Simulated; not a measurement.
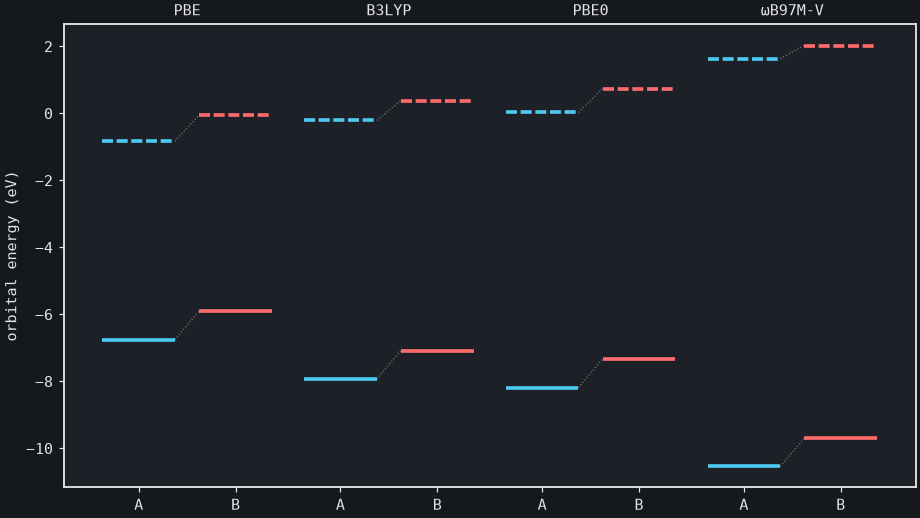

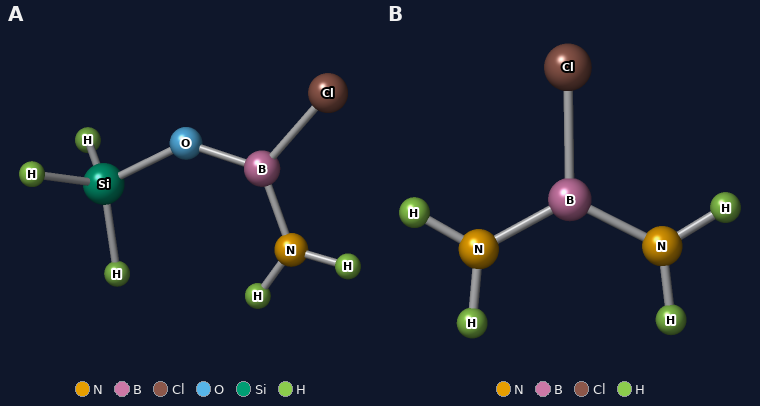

One change: A, BSiNH₅OCl (SMILES NB(Cl)O[SiH3]), becomes B, BN₂H₄Cl (SMILES NB(N)Cl). SiH₃O (bound through O) on B is replaced by NH₂. HOMO (solid) and LUMO (dashed) computed in def2-TZVPP at PBE0-D4/def2-TZVP geometries, both minima by their frequencies, gas phase. Empty levels above zero depend strongly on the basis.

What does the change do to HOMO and LUMO?

PBE: the HOMO rises by 0.86 eV, the LUMO rises by 0.78 eV, and the separation goes from 5.93 to 5.85 eV. B3LYP: the HOMO rises by 0.85 eV, the LUMO rises by 0.59 eV, and the separation goes from 7.72 to 7.46 eV. PBE0: the HOMO rises by 0.86 eV, the LUMO rises by 0.72 eV, and the separation goes from 8.22 to 8.07 eV. ωB97M-V: the HOMO rises by 0.84 eV, the LUMO rises by 0.39 eV, and the separation goes from 12.18 to 11.73 eV.

Do the functionals agree on the effect?

They agree on the direction for both levels; the HOMO shift lies between 0.84 and 0.86 eV and the LUMO shift between 0.39 and 0.78 eV, while the separations themselves differ by up to 6.2 eV between functionals.

Note: one conformer of each flexible molecule.
